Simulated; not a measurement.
**Dielectric response of CeO2 (111) films**

Wanted: ε of fluorite CeO2 (111) by finite fields on slabs, and the band edges against the vacuum where run.

Main program and level: unnamed code; plane-wave DFT, PBEsol, built-in PAW.

## Step 1: Starting point

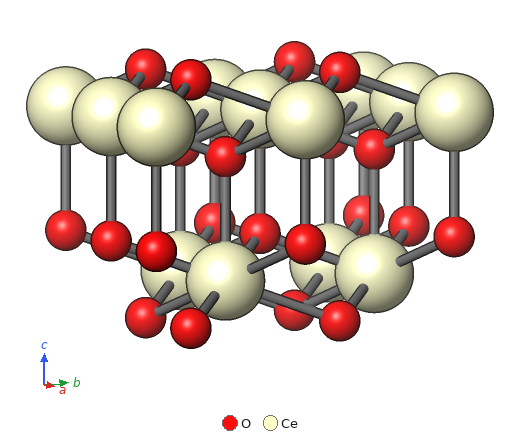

Start, viewed from the side, with the c axis up; oxygen red, cerium light yellow. 2×2×1 cells are drawn. Some periodic images of atoms are drawn too.

The cell holds 6 atoms: 4 O and 2 Ce. Its edges and angles: a = 3.825 Å, b = 3.825 Å, c = 22.685 Å, α = 90.0°, β = 90.0°, γ = 120.0°. It derives from CeO2 (fluorite CeO2). Vacuum lies along c.

## Step 2: Relaxing the slab, 6 atoms, units 2

The structure is relaxed first, because levels and dipoles at a surface follow the positions of the outer atoms.

Contents of input.yaml:

```yaml
crystal:
  lattice:
    - [3.82544769, 0.0, 0.0]
    - [-1.91272384, 3.31293488, 0.0]
    - [0.0, 0.0, 22.6851974345]
  atoms:
    - { symbol: O, position: [0.66666667, 0.33333333, 0.3967344797] }
    - { symbol: Ce, position: [0.33333333, 0.66666667, 0.4311563198] }
    - { symbol: O, position: [0.0, 0.0, 0.4655781599] }
    - { symbol: O, position: [0.33333333, 0.66666667, 0.5344218401] }
    - { symbol: Ce, position: [0.0, 0.0, 0.5688436802] }
    - { symbol: O, position: [0.66666667, 0.33333333, 0.6032655203] }
kpoints:
  mp_grid: { grid: [12, 12, 1] }
hamiltonian:
  xc: pbesol
scf:
  occupations: { method: fixed }
  convergence: { dr2_threshold: 1.0e-09 }
efield:
  axis: 3
  dipole_correction: true
  ramp_position: 0.97
  ramp_width: 0.06
relax:
  f_tol: 0.003
  max_steps: 100
output:
  eigenvalues: true
  write_potential: true
  write_density: true
  volumetric_format: npy
```

Launch:

```bash
> dft run input.yaml --threads 4 --pin off --max-ram 12288MiB --backend cpu --events-out ev --progress --plain --runs-dir out
```

Numbers of over 12 decimals in the logs are rounded to 6 here.

Output:

```text
Engine: dft, aarch64-unknown-linux-gnu
Pseudopotentials: kind: paw
Pseudopotential: O, paw, valence charge 6, recommended cutoff 420 eV (normal), O.paw
Pseudopotential: Ce, paw, valence charge 12, recommended cutoff 420 eV (normal), Ce.paw
Functional definition: PBEsol
  exchange = pbesol_x
  correlation = pbesol_c
Crystal: 6 atoms, lattice volume = 287.500 Å³
Basis set: ecut = 420 eV, 5643 PW (Γ), exchange–correlation on 54×54×320 points (8 copies of the dense FFT grid, shifted against one another)
Bands: 30, of which v1, the nominal top of the filled ones, is band 24 counted from 1 (23 counted from 0)
Symmetry: 6 space group operations
k-points: 19 of 144 (time reversal used)
Non-local potential: O, projectors of the file, l = 0: 2, l = 1: 2, l = 2: 1
Non-local potential: Ce, projectors of the file, l = 0: 3, l = 1: 2, l = 2: 2, l = 3: 3
PAW form: soft (Blöchl's): semilocal exchange-correlation on the pseudo side does not see the compensation charge
PAW frozen core: O, regenerated for the run's functional, and the local potential with it (the file was generated under x = pbe(κ = 0.804, μ = 0.219515), c = pbe(β = 0.066725))
PAW frozen core: Ce, regenerated for the run's functional, and the local potential with it (the file was generated under x = pbe(κ = 0.804, μ = 0.219515), c = pbe(β = 0.066725))
PAW one-centre angular grid: O, 110 points (default); XC on 64 Gauss nodes
PAW one-centre angular grid: Ce, 590 points (default); XC on 64 Gauss nodes
Initial density: superposition of atomic densities (neutral atoms: chi_scale 0, normalization atom), corrected by the library's trained network
Initial wavefunctions: pseudopotential atomic-orbital guess
Functional: x = pbesol(κ = 0.804, μ = 0.123457), c = pbesol(β = 0.046)
SCF iter   1: F=—  HF=-15222.575410 eV  |F-HF|=—  |Δ(HF+E_count)|=         —  Δρ=1.19e-2  dr2=3.99e-1  ethr=1.77e-3  p=0.000 e·Å  D=4.50e-14 V/Å  ΔV_dip=-0.00 eV  dr2_dipole=1.48e-8  V_vac-E_F(+/−)=5.91/5.91 eV  ⟨swp⟩=3.9  Hψ=2400  notcnv=0  defer=17
efield: sawtooth ramp at fractional position 0.9700 (set: `efield.ramp_position`, or a place that a band, a saddle search or an elastic batch's reference lends), width 0.0600; the density the first Hamiltonian is built on has a dipole p = 0.000 e·Å; the dipole correction subtracts the counter field D = 4.50e-14 V/Å, which shifts the + side's vacuum level by -0.00 eV against the − side's; the planar-averaged density in the ramp window peaks in size at 7.1e-7 e/Å³
preconditioner: auto → Resta (q_TF=auto, 2.025 Å⁻¹)  ε∞=3.3  [insulator: Δε(μ)=1.711 eV  Ē_g=9.630 eV  n_scr=44 (ndim 8)  ℏωp=14.5 eV  f_vac=0.674  ε∞_Penn≈3.3  vacuum switching on, ρ_ref=6.7e-3 e/Å³]
SCF iter   2: F=—  HF=-15222.698102 eV  |F-HF|=—  |Δ(HF+E_count)|=   1.23e-1  Δρ=1.99e-2  dr2=1.30e0  ethr=8.30e-4  p=-0.000 e·Å  D=-2.13e-5 V/Å  ΔV_dip=0.00 eV  dr2_dipole=1.51e-8  V_vac-E_F(+/−)=6.30/6.30 eV  ⟨swp⟩=3.4  Hψ=1229  notcnv=0  defer=43  κ⁻¹=1.0e0(r=1)
SCF iter   3: F=—  HF=-15222.531305 eV  |F-HF|=—  |Δ(HF+E_count)|=   1.67e-1  Δρ=1.54e-3  dr2=5.17e-3  ethr=8.30e-4  p=-0.000 e·Å  D=-1.42e-5 V/Å  ΔV_dip=0.00 eV  dr2_dipole=5.54e-9  V_vac-E_F(+/−)=6.22/6.22 eV  ⟨swp⟩=3.2  Hψ=1059  notcnv=0  defer=50
density mixer auto → msr1: gapped (density of states about μ 0.16 of a free-electron gas's, 44 screened modes)
SCF iter   4: F=—  HF=-15222.531621 eV  |F-HF|=—  |Δ(HF+E_count)|=   3.16e-4  Δρ=1.15e-3  dr2=4.12e-3  ethr=1.08e-5  p=-0.000 e·Å  D=-7.44e-8 V/Å  ΔV_dip=0.00 eV  dr2_dipole=5.44e-10  V_vac-E_F(+/−)=6.29/6.29 eV  ⟨swp⟩=4.1  Hψ=1157  notcnv=0  defer=73
SCF iter   5: F=—  HF=-15222.531564 eV  |F-HF|=—  |Δ(HF+E_count)|=   5.75e-5  Δρ=5.48e-4  dr2=8.32e-4  ethr=8.58e-6  p=-0.000 e·Å  D=-4.01e-7 V/Å  ΔV_dip=0.00 eV  dr2_dipole=1.54e-12  V_vac-E_F(+/−)=6.34/6.34 eV  ⟨swp⟩=2.3  Hψ=840  notcnv=0  defer=74
SCF iter   6: F=—  HF=-15222.531586 eV  |F-HF|=—  |Δ(HF+E_count)|=   2.24e-5  Δρ=2.55e-4  dr2=2.20e-4  ethr=1.73e-6  p=-0.000 e·Å  D=-3.75e-6 V/Å  ΔV_dip=0.00 eV  dr2_dipole=9.28e-11  V_vac-E_F(+/−)=6.38/6.38 eV  ⟨swp⟩=2.7  Hψ=1071  notcnv=0  defer=72
SCF iter   7: F=—  HF=-15222.531579 eV  |F-HF|=—  |Δ(HF+E_count)|=   7.23e-6  Δρ=1.39e-4  dr2=6.76e-5  ethr=4.59e-7  p=0.000 e·Å  D=4.07e-6 V/Å  ΔV_dip=-0.00 eV  dr2_dipole=6.18e-9  V_vac-E_F(+/−)=6.39/6.39 eV  ⟨swp⟩=3.4  Hψ=920  notcnv=0  defer=73
SCF iter   8: F=—  HF=-15222.531589 eV  |F-HF|=—  |Δ(HF+E_count)|=   9.89e-6  Δρ=1.33e-4  dr2=5.82e-5  ethr=1.41e-7  p=0.000 e·Å  D=8.81e-6 V/Å  ΔV_dip=-0.00 eV  dr2_dipole=1.69e-8  V_vac-E_F(+/−)=6.39/6.39 eV  ⟨swp⟩=3.5  Hψ=879  notcnv=0  defer=72
SCF iter   9: F=—  HF=-15222.531582 eV  |F-HF|=—  |Δ(HF+E_count)|=   6.70e-6  Δρ=7.58e-5  dr2=1.88e-5  ethr=1.21e-7  p=0.000 e·Å  D=6.01e-7 V/Å  ΔV_dip=-0.00 eV  dr2_dipole=6.39e-11  V_vac-E_F(+/−)=6.39/6.39 eV  ⟨swp⟩=1.7  Hψ=600  notcnv=0  defer=24
SCF iter  10: F=—  HF=-15222.531579 eV  |F-HF|=—  |Δ(HF+E_count)|=   2.60e-6  Δρ=2.05e-5  dr2=1.46e-6  ethr=3.91e-8  p=0.000 e·Å  D=2.66e-5 V/Å  ΔV_dip=-0.00 eV  dr2_dipole=4.16e-8  V_vac-E_F(+/−)=6.39/6.39 eV  ⟨swp⟩=2.2  Hψ=750  notcnv=0  defer=25
SCF iter  11: F=—  HF=-15222.531651 eV  |F-HF|=—  |Δ(HF+E_count)|=   7.20e-5  Δρ=2.04e-5  dr2=1.41e-6  ethr=3.04e-9  p=0.000 e·Å  D=7.13e-6 V/Å  ΔV_dip=-0.00 eV  dr2_dipole=1.48e-9  V_vac-E_F(+/−)=6.39/6.39 eV  ⟨swp⟩=2.3  Hψ=969  notcnv=0  defer=19
SCF iter  12: F=—  HF=-15222.531651 eV  |F-HF|=—  |Δ(HF+E_count)|=   1.44e-7  Δρ=3.54e-6  dr2=4.42e-8  ethr=2.93e-9  p=0.000 e·Å  D=4.18e-6 V/Å  ΔV_dip=-0.00 eV  dr2_dipole=8.32e-10  V_vac-E_F(+/−)=6.39/6.39 eV  ⟨swp⟩=2.0  Hψ=685  notcnv=0  defer=19
SCF iter  13: F=—  HF=-15222.531651 eV  |F-HF|=—  |Δ(HF+E_count)|=  1.35e-10  Δρ=2.20e-6  dr2=1.46e-8  ethr=9.21e-11  p=-0.000 e·Å  D=-1.24e-6 V/Å  ΔV_dip=0.00 eV  dr2_dipole=2.76e-10  V_vac-E_F(+/−)=6.39/6.39 eV  ⟨swp⟩=2.7  Hψ=1028  notcnv=0  defer=19
SCF iter  14: F=—  HF=-15222.531651 eV  |F-HF|=—  |Δ(HF+E_count)|=   1.44e-9  Δρ=1.13e-6  dr2=4.00e-9  ethr=3.04e-11  p=-0.000 e·Å  D=-6.54e-9 V/Å  ΔV_dip=0.00 eV  dr2_dipole=1.85e-12  V_vac-E_F(+/−)=6.39/6.39 eV  ⟨swp⟩=2.0  Hψ=831  notcnv=0  defer=19
SCF iter  15: F=—  HF=-15222.531651 eV  |F-HF|=—  |Δ(HF+E_count)|=  1.46e-10  Δρ=7.45e-7  dr2=1.78e-9  ethr=8.33e-12  p=0.000 e·Å  D=1.18e-8 V/Å  ΔV_dip=-0.00 eV  dr2_dipole=5.07e-13  V_vac-E_F(+/−)=6.39/6.39 eV  ⟨swp⟩=2.1  Hψ=719  notcnv=0  defer=19
iter 16 did not close the SCF: its close was put off until two iterations running show no level that it waits for move by more than its bar (scf_convergence_deferred on its scf_iter line)
[...]
SCF iter   9: F=—  HF=-15222.562065 eV  |F-HF|=—  |Δ(HF+E_count)|=   3.15e-8  Δρ=5.35e-6  dr2=8.11e-8  ethr=9.78e-10  p=-0.000 e·Å  D=-6.46e-7 V/Å  ΔV_dip=0.00 eV  dr2_dipole=9.44e-12  V_vac-E_F(+/−)=6.23/6.23 eV  ⟨swp⟩=2.1  Hψ=869  notcnv=0  defer=4  κ⁻¹=8.0e-7(r=8)
SCF iter  10: F=—  HF=-15222.562065 eV  |F-HF|=—  |Δ(HF+E_count)|=   3.92e-9  Δρ=1.53e-6  dr2=4.35e-9  ethr=1.69e-10  p=-0.000 e·Å  D=-1.34e-7 V/Å  ΔV_dip=0.00 eV  dr2_dipole=6.42e-14  V_vac-E_F(+/−)=6.23/6.23 eV  ⟨swp⟩=2.3  Hψ=903  notcnv=0  defer=4  κ⁻¹=2.5e-7(r=8)
SCF iter  11: F=-15222.562065 eV  HF=-15222.562065 eV  |F-HF|=4.67e-10  |Δ(HF+E_count)|=   3.21e-9  Δρ=4.63e-7  dr2=2.71e-10  ethr=2.08e-12  p=0.000 e·Å  D=1.63e-8 V/Å  ΔV_dip=-0.00 eV  dr2_dipole=3.54e-13  V_vac-E_F(+/−)=6.23/6.23 eV  ⟨swp⟩=14.2  Hψ=4619  notcnv=0
SCF 3 converged in 11 iterations: F = -15222.562065 eV  dr2 = 2.71e-10
relax step   3: F+E_penalty+E_count = -15222.56206453 eV  Δ(F+E_penalty+E_count) = -8.884e-3 eV  max|allowed force component| = 3.706e-2 eV/Å  Δτ_max = 0.0233 Å  (11 SCF iters, accepted)
[...]
relax step   4: F+E_penalty+E_count = -15222.56222516 eV  Δ(F+E_penalty+E_count) = -1.606e-4 eV  max|allowed force component| = 1.609e-2 eV/Å  Δτ_max = 0.0041 Å  (11 SCF iters, accepted)
SCF iter   1: F=—  HF=-15222.562179 eV  |F-HF|=—  |Δ(HF+E_count)|=         —  Δρ=9.53e-5  dr2=1.92e-5  ethr=3.80e-7  p=-0.000 e·Å  D=-1.16e-7 V/Å  ΔV_dip=0.00 eV  dr2_dipole=1.45e-12  V_vac-E_F(+/−)=6.23/6.23 eV  ⟨swp⟩=2.3  Hψ=1268  notcnv=0  defer=8
efield: sawtooth ramp at fractional position 0.9700 (set: `efield.ramp_position`, or a place that a band, a saddle search or an elastic batch's reference lends), width 0.0600; the density the first Hamiltonian is built on has a dipole p = -0.000 e·Å; the dipole correction subtracts the counter field D = -1.16e-7 V/Å, which shifts the + side's vacuum level by +0.00 eV against the − side's; the planar-averaged density in the ramp window peaks in size at 4.0e-6 e/Å³
preconditioner: auto → Resta (q_TF=auto, 2.025 Å⁻¹)  ε∞=3.2  [insulator: Δε(μ)=1.900 eV  Ē_g=9.827 eV  n_scr=44 (ndim 8)  ℏωp=14.5 eV  f_vac=0.678  ε∞_Penn≈3.2  vacuum switching on, ρ_ref=7.0e-3 e/Å³]
SCF iter   2: F=—  HF=-15222.562178 eV  |F-HF|=—  |Δ(HF+E_count)|=   9.86e-7  Δρ=5.57e-5  dr2=7.43e-6  ethr=4.01e-8  p=0.000 e·Å  D=1.05e-7 V/Å  ΔV_dip=-0.00 eV  dr2_dipole=1.01e-14  V_vac-E_F(+/−)=6.23/6.23 eV  ⟨swp⟩=2.0  Hψ=1140  notcnv=0  defer=2  κ⁻¹=1.0e0(r=1)
density mixer auto → broyden: gapped, with many states about μ (density of states about μ 0.37 of a free-electron gas's, 44 screened modes)
SCF iter   3: F=—  HF=-15222.562182 eV  |F-HF|=—  |Δ(HF+E_count)|=   3.77e-6  Δρ=3.13e-5  dr2=2.24e-6  ethr=1.55e-8  p=0.000 e·Å  D=9.67e-8 V/Å  ΔV_dip=-0.00 eV  dr2_dipole=1.18e-13  V_vac-E_F(+/−)=6.23/6.23 eV  ⟨swp⟩=2.0  Hψ=794  notcnv=0  defer=2  κ⁻¹=7.3e-2(r=2)
SCF iter   4: F=—  HF=-15222.562245 eV  |F-HF|=—  |Δ(HF+E_count)|=   6.33e-5  Δρ=1.86e-5  dr2=1.07e-6  ethr=4.66e-9  p=0.000 e·Å  D=1.43e-8 V/Å  ΔV_dip=-0.00 eV  dr2_dipole=1.38e-13  V_vac-E_F(+/−)=6.23/6.23 eV  ⟨swp⟩=3.1  Hψ=1241  notcnv=0  defer=2  κ⁻¹=4.8e-2(r=3)
SCF iter   5: F=—  HF=-15222.562245 eV  |F-HF|=—  |Δ(HF+E_count)|=   9.18e-8  Δρ=4.47e-6  dr2=4.53e-8  ethr=2.24e-9  p=0.000 e·Å  D=3.76e-8 V/Å  ΔV_dip=-0.00 eV  dr2_dipole=2.01e-13  V_vac-E_F(+/−)=6.23/6.23 eV  ⟨swp⟩=2.0  Hψ=717  notcnv=0  defer=2  κ⁻¹=7.6e-4(r=4)
SCF iter   6: F=—  HF=-15222.562245 eV  |F-HF|=—  |Δ(HF+E_count)|=   6.68e-8  Δρ=1.69e-6  dr2=9.97e-9  ethr=9.44e-11  p=0.000 e·Å  D=1.64e-7 V/Å  ΔV_dip=-0.00 eV  dr2_dipole=7.31e-13  V_vac-E_F(+/−)=6.23/6.23 eV  ⟨swp⟩=2.8  Hψ=1036  notcnv=0  defer=2  κ⁻¹=2.6e-4(r=5)
SCF iter   7: F=-15222.562245 eV  HF=-15222.562245 eV  |F-HF|=9.30e-10  |Δ(HF+E_count)|=   3.02e-9  Δρ=5.37e-7  dr2=7.95e-10  ethr=2.08e-12  p=-0.000 e·Å  D=-1.01e-8 V/Å  ΔV_dip=0.00 eV  dr2_dipole=1.28e-12  V_vac-E_F(+/−)=6.23/6.23 eV  ⟨swp⟩=8.7  Hψ=4435  notcnv=0
SCF 5 converged in 7 iterations: F = -15222.562245 eV  dr2 = 7.95e-10
  greatest PAW one-centre occupation: 0.988 electrons in one spin orbital (limit 2), on the Ce atom at site 1 (counted from 0), in its partial waves of l = 0
relax step   5: F+E_penalty+E_count = -15222.56224521 eV  Δ(F+E_penalty+E_count) = -2.005e-5 eV  max|allowed force component| = 8.696e-4 eV/Å  Δτ_max = 0.0010 Å  (7 SCF iters, accepted)
WARN: The output density's exchange-correlation potential varies sharply where the density is thin. Do not read a vacuum level from v_tot or v_xc, or from such a field of the output density. On a cell that repeats whose density bears no net charge and no dipole along the vacuum's axis use v_es (v_loc + v_h of the components); under efield.dipole_correction with no amplitude use v_es + v_field, which holds any externa [...]
SCF converged after 7 iterations
Stability not checked: this state was not tested for a lower state beside it, because the mixer in use, unlike msr1, does not test its closes by its own steps (another_mixer; see scf.mixing.algorithm and scf.lower_state_search)
Free energy (F): -15222.562245 eV
Harris-Foulkes:  -15222.562245 eV  (|F-HF|=9.30e-10)
Internal energy: -15222.562245 eV  (E = F + TS)
E sigma→0 (E₀):  -15222.562245 eV
Fermi energy:    -1.442376 eV
Dipole field:    D = 0.000001 V/Å  (p = 0.000002 e·Å, saw-weighted, corrected)
Work function:   Φ+ = 6.2340 eV   Φ− = 6.2340 eV
Levels:          The Fermi level and band energies are counted from a zero that moves with the ramp; work functions are not
--- Per-component energies (eV) ---
  E_band       = -539.402339
  E_kinetic    = 1466.720189
  E_local      = -36355.768787  (includes V_loc(G=0)·N_el)
  E_nonlocal   = 72.720727
  E_hartree    = 17611.647987
  E_xc         = -748.052338
  E_vxc        = -884.761336  (∫ρ·V_xc dr)
  E_paw        = -11371.857189  (= ΣΔE_a)
  E_vpaw       = -61.622047  (= ΣTr[D̂ρ^β])
  E_aug_tail   = 0.009656  (compensation charges beyond the density's cutoff)
  E_efield     = 0.000000  (sawtooth field / dipole correction)
  E_vefield    = 0.000000  (∫n·V_field dr)
  E_ewald      = 14101.423767
  E_core_change = 0.593743  (= ΣΔE_core)
  E_smearing   = -0.000000  (= −TS)
  E_closure    = -0.000000  (closes the sum)
  Σ components = -15222.562245   (vs F -15222.562245, Δ=0.00e0)
--- Forces (eV/Å), atoms counted from 1 ---
  atom   1  O      0.00000000    -0.00000000     0.00044088
  atom   2  Ce     0.00000000    -0.00000000    -0.00086985
  atom   3  O     -0.00000000     0.00000000    -0.00021846
  atom   4  O      0.00000000    -0.00000000     0.00021839
  atom   5  Ce    -0.00000000     0.00000000     0.00086863
  atom   6  O      0.00000000     0.00000000    -0.00044099
  max |Σ_I F_I| component: 1.40e-6 eV/Å
--- Band table (eV; the first three rows and the last of 19) ---
  k-point 0: bands = [... 20 lower, -1.9872, -1.9872, -1.9551, -1.9551, 0.4580, 0.5988, 0.5988, 0.6798, ... 2 higher]
  k-point 1: bands = [... 20 lower, -2.0914, -1.9775, -1.8601, -1.7606, 0.4671, 0.5946, 0.6056, 0.6796, ... 2 higher]
  k-point 2: bands = [... 20 lower, -2.1995, -1.9433, -1.7795, -1.5453, 0.4909, 0.5832, 0.6263, 0.6786, ... 2 higher]
  k-point 18: bands = [... 20 lower, -2.2407, -1.9116, -1.9116, -1.5468, 0.5146, 0.6092, 0.6092, 0.6211, ... 2 higher]
--- Relaxed structure (5 steps of the walk, 5 accepted, 0 SCFs on fresh bases) ---
  F+E_penalty+E_count = -15222.56224521 eV   max|allowed force component| = 8.696e-4 eV/Å
  atoms:
    - { symbol: O, position: [0.666667, 0.333333, 0.399651] }
    - { symbol: Ce, position: [0.333333, 0.666667, 0.432536] }
    - { symbol: O, position: [4.3334890293111815e-19, 8.6669780472942945e-19, 0.467553] }
    - { symbol: O, position: [0.333333, 0.666667, 0.532447] }
    - { symbol: Ce, position: [-3.027910652748733e-19, -6.055821297582278e-19, 0.567464] }
    - { symbol: O, position: [0.666667, 0.333333, 0.600349] }
```

It took 32 s on 4 threads of Arm Neoverse V1, shared host; peak memory 0.63 GiB; 2.1 min of CPU time.

The steps of the relaxation:

| step | energy less that of the first step (eV) | largest force component (eV/Å) |
| --- | --- | --- |
| 1 | 0.0000 | 0.2887 |
| 2 | -0.0215 | 0.2529 |
| 3 | -0.0304 | 0.0371 |
| 4 | -0.0306 | 0.0161 |
| 5 | -0.0306 | 0.0009 |

The run keeps the 6 symmetry operations that it works with, so distortions that break them were not tested.

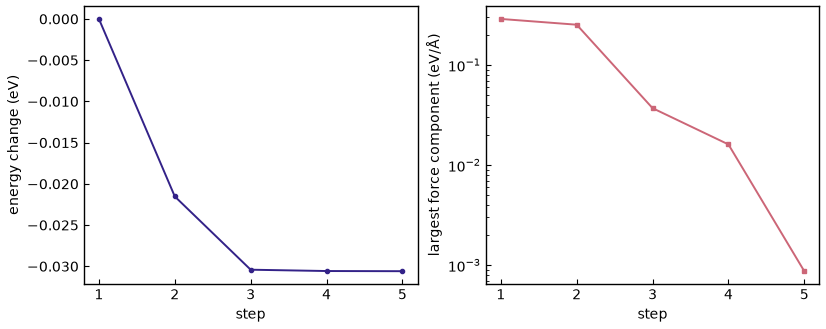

Energy and largest force along the relaxation.

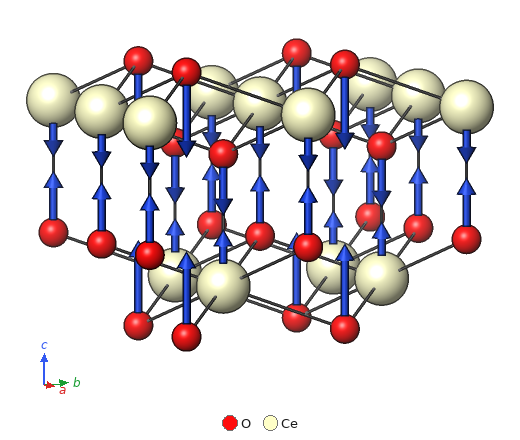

Displacements in the relaxation, exaggerated; the longest in the cell stands for 0.07 Å. 2×2×1 cells are drawn. Some periodic images of atoms are drawn too.

The atoms that moved most (Å):

| atom | dx | dy | dz | length |
| --- | --- | --- | --- | --- |
| O1 | 0.000 | 0.000 | 0.066 | 0.066 |
| O6 | 0.000 | 0.000 | -0.066 | 0.066 |
| O4 | 0.000 | 0.000 | -0.045 | 0.045 |
| O3 | 0.000 | 0.000 | 0.045 | 0.045 |
| Ce2 | 0.000 | 0.000 | 0.031 | 0.031 |
| Ce5 | 0.000 | 0.000 | -0.031 | 0.031 |

Final coordinates:

```xyz
6
Lattice="3.8254 0.0000 0.0000 -1.9127 3.3129 0.0000 0.0000 0.0000 22.6852" Properties=species:S:1:pos:R:3
O     1.9127    1.1043    9.0662
Ce    0.0000    2.2086    9.8122
O     0.0000    0.0000   10.6065
O     0.0000    2.2086   12.0787
Ce    0.0000    0.0000   12.8730
O     1.9127    1.1043   13.6190
```

Numbers from this step:

* gap on the k-mesh: 1.900 eV
* dipole along the normal: 2.00e-6 e·Å
* ionisation energy, upper face: 6.234 eV
* electron affinity, upper face: 4.334 eV

Running mean over 3.123 Å of the planar mean; the ramp of the sawtooth is left out. Table of electron's electrostatic potential energy less the highest filled level by z:

```csv
z (Å),electron's electrostatic potential energy less the highest filled level (eV)
3,6.23
4,6.23
5,6.23
6,6.22
7,5.81
8,1.83
9,-3.41
10,-5.22
11,-5.54
12,-5.52
13,-5.06
14,-1.90
15,3.52
16,6.09
17,6.23
18,6.23
19,6.23
```

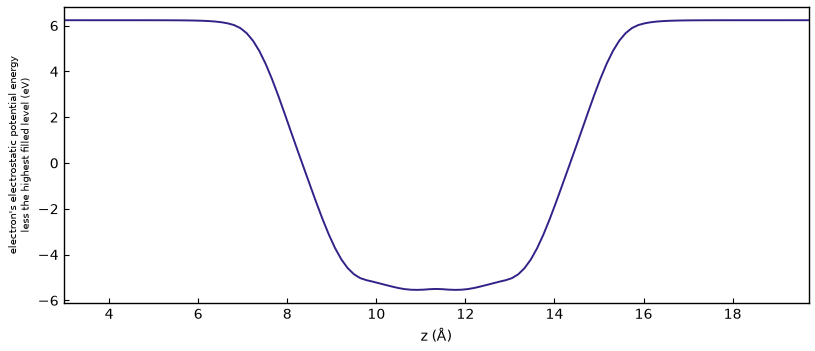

Electron's electrostatic potential energy less the highest filled level, plotted against z.

The relaxation took 5 steps and lowered the energy by 0.031 eV; the largest force on the free atoms ends at 8.7e-4 eV/Å.

The gap is 1.90 eV, with the valence edge 6.23 eV and the conduction edge 4.33 eV under the upper vacuum level.

[end of part 1 of 4]

[Logs are printed without paths, hosts, clocks, repeated set-up lines and the standing remarks that a program may print on its own settings, such as how far it seeks lower states.]

[Hosts, paths, dates, database ids (printed as entryN), source tags and the programs' standing remarks are cut or masked in the printed files.]

[Maps of the electrostatic potential energy from the program leave out the sawtooth potential of an applied field or a dipole correction, so their vacuum need not be flat; planar profiles and work functions include it.]
